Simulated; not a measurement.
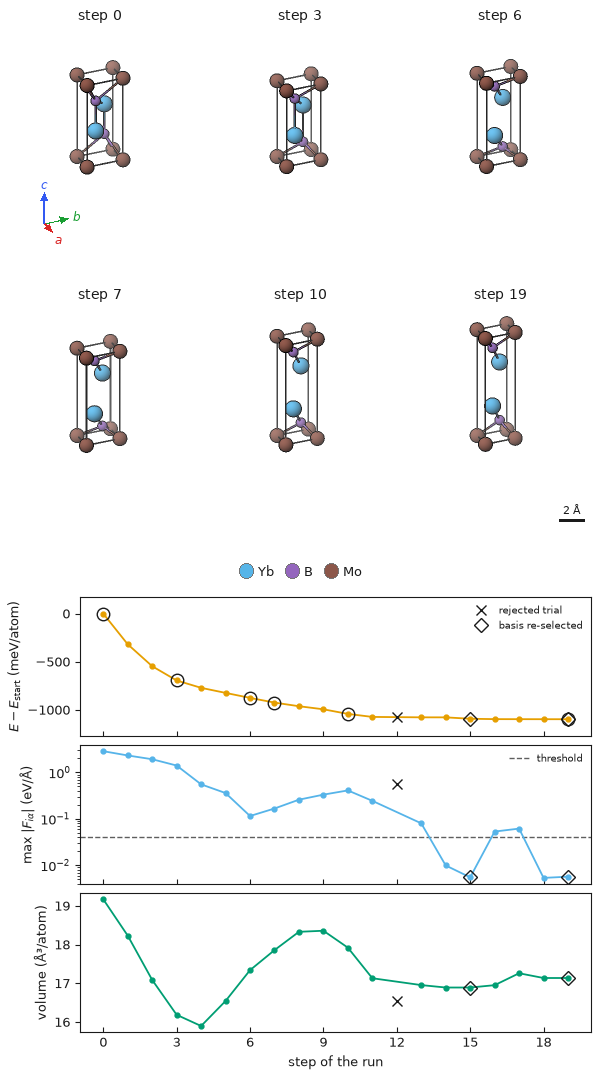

Frames of a relaxation of a crystal of Yb2B2Mo (a generated structure, set up in P-3m1) (coarse preliminary run), marked on the history of the run. The picture is a ball-and-stick view of the cell of the calculation, seen slightly off an axis.

Method: DFT PBE, scalar-relativistic, plane waves, PAW. (plane-wave cutoff 420 eV; k-point mesh 6 × 6 × 4; occupations gaussian; smearing width 0.1 eV; no spin polarisation; cell and atoms relaxed; force threshold 0.04 eV/Å; at most 70 steps)

Question: Describe the path.

Answer: Over 16 accepted moves (19 points after the start) the energy falls by 1097 meV per atom. The largest force component goes from 2.9 to 0.0057 eV/Å. The pressure goes from −7.12 to −0.01 GPa. The line search rejected the trial step at point 12 of the run. At 2 points the geometry stayed and the basis and grid were re-selected for the new cell (energy shift of 14.5 meV per atom at most each time). The largest moves relative to the cell, 1.14 Å, are those of B atoms. By element the largest moves are B 1.14 Å, Yb 0.49 Å. Mo stays in place. The drawn cell changes as follows: a = b 3.995 → 3.317 Å (−17.0 %), c 6.936 → 8.994 Å (+29.7 %); the volume changes by −10.6 %. Among the contacts that change: B–Yb 2.553 → 4.940 Å, Yb–Yb 2.926 → 3.826 Å, Yb–Yb 3.995 → 3.317 Å, B–Mo 2.935 → 2.267 Å. Bonds break, among them: B–Yb (2.55 → 4.94 Å). Bond angles that change, for instance: B–Yb–B 110.8° → 82.6°, Yb–B–Yb 110.8° → 82.6°, Yb–B–Mo 159.9° → 172.0°. The space group stays P-3m1 (No. 164). The run took 4.9 min on 1 thread of Arm Neoverse N1, with other jobs on the host, peak memory 0.45 GiB. From step 0 to 3: B atoms move most (0.54 Å), volume −15.6 %, energy −694 meV per atom. From step 3 to 6: B atoms move most (0.51 Å), volume +7.1 %, energy −181 meV per atom. From step 6 to 7: B atoms move most (0.08 Å), volume +3.0 %, energy −48.9 meV per atom. From step 7 to 10: B atoms move most (0.20 Å), volume +0.4 %, energy −118 meV per atom. From step 10 to 19: B atoms move most (0.15 Å), volume −4.4 %, energy −55.2 meV per atom.

```
step  E − E(0), meV/atom  largest force component, eV/Å  pressure, GPa  volume, Å³/atom                      note
   0                0.00                         2.8714          -7.12           19.169                          
   1             -318.21                         2.3234          -7.44           18.231                          
   2             -546.29                         1.9272          -4.80           17.087                          
   3             -694.34                         1.4094          -0.70           16.187                          
   4             -770.81                         0.5550           2.28           15.898                          
   5             -823.35                         0.3604           2.34           16.544                          
   6             -875.25                         0.1155           2.58           17.340                          
   7             -924.17                         0.1675           2.54           17.857                          
   8             -961.85                         0.2594           0.29           18.330                          
   9             -993.78                         0.3330           0.87           18.357                          
  10            -1041.69                         0.4107          -1.11           17.921                          
  11            -1072.94                         0.2450          -2.55           17.131                          
  12            -1069.32                         0.5744           2.41           16.553                  rejected
  13            -1077.34                         0.0803          -0.34           16.954                          
  14            -1077.52                         0.0099           0.07           16.891                          
  15            -1092.03                         0.0055           1.08           16.891  same geometry, new basis
  16            -1095.95                         0.0534           0.73           16.952                          
  17            -1096.40                         0.0619          -0.33           17.260                          
  18            -1096.72                         0.0054          -0.02           17.137                          
  19            -1096.86                         0.0057          -0.01           17.137  same geometry, new basis
```

Limits of the set-up: 4f states are treated without a Hubbard U.
